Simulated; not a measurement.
# Calculations on CH₅OSi

### Relaxation

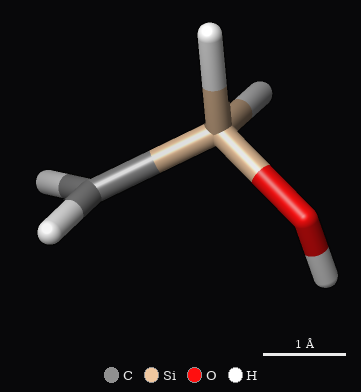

Starting structure of CH5OSi (multiplicity 2) (coarse preliminary run). Style: stick. Shown at a tilt.

All numbers below come from UKS PBE-D4/def2-SVP.

Input
```yaml
crystal:
  periodic: [false, false, false]
  atoms:
    - {symbol: C, position_ang: [-0.832600, 0.490900, -0.744400]}
    - {symbol: Si, position_ang: [0.608400, 0.030500, 0.115300]}
    - {symbol: O, position_ang: [0.204800, -0.738800, 1.516800]}
    - {symbol: H, position_ang: [-0.930900, 0.285900, -1.801000]}
    - {symbol: H, position_ang: [-1.617300, 1.125900, -0.258300]}
    - {symbol: H, position_ang: [1.450100, 1.229300, 0.412500]}
    - {symbol: H, position_ang: [1.396600, -0.911800, -0.724100]}
    - {symbol: H, position_ang: [-0.187000, -1.568900, 1.427300]}
basis:
  gaussian: {orbitals: def2-SVP}
magnetization: {spin_polarized: true, initial_magnetization: 1}
hamiltonian: {xc: pbe, dispersion: d4}
relax: {f_tol: 0.03, max_steps: 250}
```

**Predict the outcome.**

The largest move after the best rigid fit is that of H4, 0.16 Å. By element the largest moves are H 0.16 Å, O 0.13 Å, C 0.07 Å, Si 0.07 Å. Some distances before and after: C1–Si2 1.740 → 1.857 Å, O3–H8 0.922 → 0.973 Å, Si2–O3 1.649 → 1.688 Å, C1–H4 1.081 → 1.104 Å. Among the angles between lasting bonds that change: O3–Si2–H6 110.1° → 103.7°, O3–Si2–H7 108.3° → 112.3°, H4–C1–H5 117.9° → 114.6°. The optimiser took 6 steps. The run took of the order of 30 core-seconds on a shared host.

Final geometry:

```xyz
8

C    -0.8669    0.5232   -0.8015
Si    0.6606   -0.0081    0.1118
O     0.3055   -0.7320    1.5944
H    -0.9923    0.4055   -1.8919
H    -1.7146    1.0166   -0.2922
H     1.5080    1.1757    0.4885
H     1.4548   -0.9182   -0.7947
H    -0.2630   -1.5197    1.5298
```

The end point in the same view:

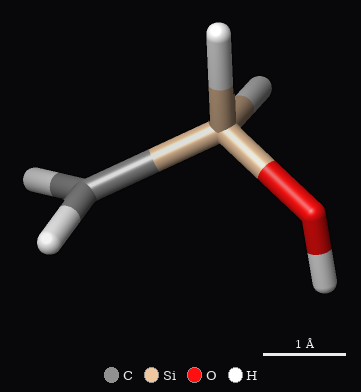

### Relaxation

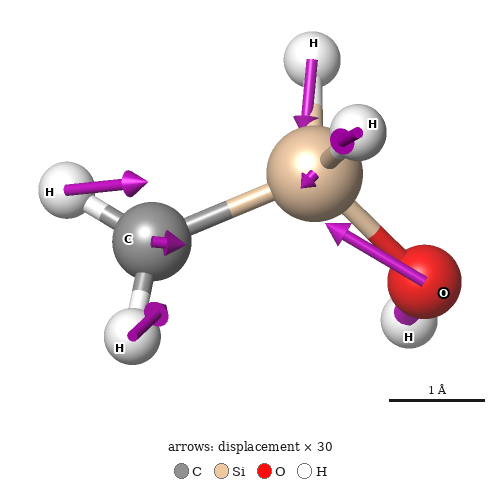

This is a relaxation of CH5OSi (multiplicity 2). The starting structure is drawn; purple arrows show the displacements, magnified 30 times. The two geometries are superimposed by the best rigid fit.

A ball-and-stick model, seen at a tilt.

Method: UKS PBE0-D4/def2-TZVP. Set-up: force threshold 0.005 eV/Å; at most 200 steps.

What happened in the run?

The O atom moves most after the best rigid fit: 0.041 Å. By element the largest moves are O 0.041 Å, H 0.035 Å, C 0.013 Å, Si 0.007 Å. Some distances before and after: O–Si 1.688 → 1.650 Å, H–Si 1.510 → 1.490 Å, C–H 1.105 → 1.087 Å, C–Si 1.857 → 1.840 Å. Bond angles that change, for instance: Si–O–H 114.3° → 117.1°. Over 6 accepted moves (7 points after the start) the energy falls by 4.68 kJ/mol. The largest force component goes from 0.99 to 0.0049 eV/Å. The line search rejected the trial step at point 5 of the run, counted from 0.

### Scan

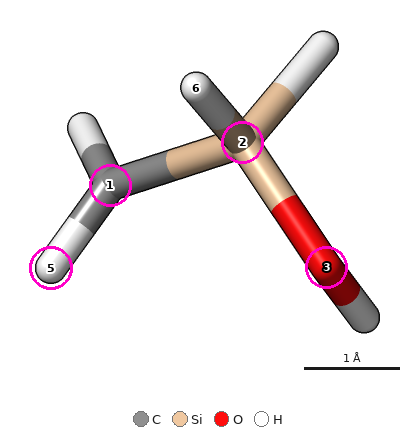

A scan of CH$_{5}$OSi (multiplicity 2): the Si2–O3 distance and the Si2–C1–H5 angle are varied on a grid, with the rest of the molecule carried along rigidly. The picture shows the minimum geometry. The ringed atoms are those of the scanned coordinate. A stick model, seen at a tilt.

Level of theory: CCSD(T) (def2-TZVPP), on geometries moved rigidly from the minimum at PBE0-D4/def2-TZVP. Coupled cluster with a frozen core. Energies are counted from the PBE0-D4/def2-TZVP minimum geometry at the same level.

```xyz
8

C    -0.8615    0.5178   -0.7914
Si    0.6540   -0.0052    0.1111
O     0.3028   -0.7244    1.5544
H    -0.9708    0.4168   -1.8670
H    -1.7031    0.9915   -0.2933
H     1.4956    1.1611    0.4806
H     1.4310   -0.9123   -0.7798
H    -0.2559   -1.5023    1.5294
```

What energies does the calculation give on a grid with rows 1.485, 1.567, 1.686, 1.826, 1.980 and columns 92.5, 107.5, 122.5, 137.5, 152.5 (Si2–O3 distance (Å); Si2–C1–H5 angle (°))?

Answer. Rows: Si2–O3 distance (Å); columns: Si2–C1–H5 angle (°); values in eV.

|  | 92.5 | 107.5 | 122.5 | 137.5 | 152.5 |
| --- | --- | --- | --- | --- | --- |
| 1.485 | 1.056 | 0.726 | 0.622 | 0.748 | 1.104 |
| 1.567 | 0.590 | 0.252 | 0.142 | 0.264 | 0.619 |
| 1.686 | 0.481 | 0.133 | 0.014 | 0.131 | 0.484 |
| 1.826 | 0.831 | 0.473 | 0.346 | 0.456 | 0.805 |
| 1.980 | 1.483 | 1.116 | 0.980 | 1.084 | 1.428 |

In pairs of (Si2–O3 distance (Å); Si2–C1–H5 angle (°)): the lowest computed point lies at (1.686, 122.5) (0.014 eV), the highest at (1.980, 92.5) (1.483 eV).  Over the ranges scanned the energy rises more along the first axis, the Si2–O3 distance.

As a map, interpolated between the computed points (dots):

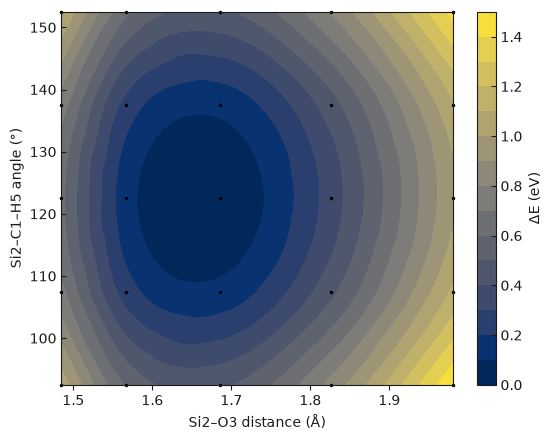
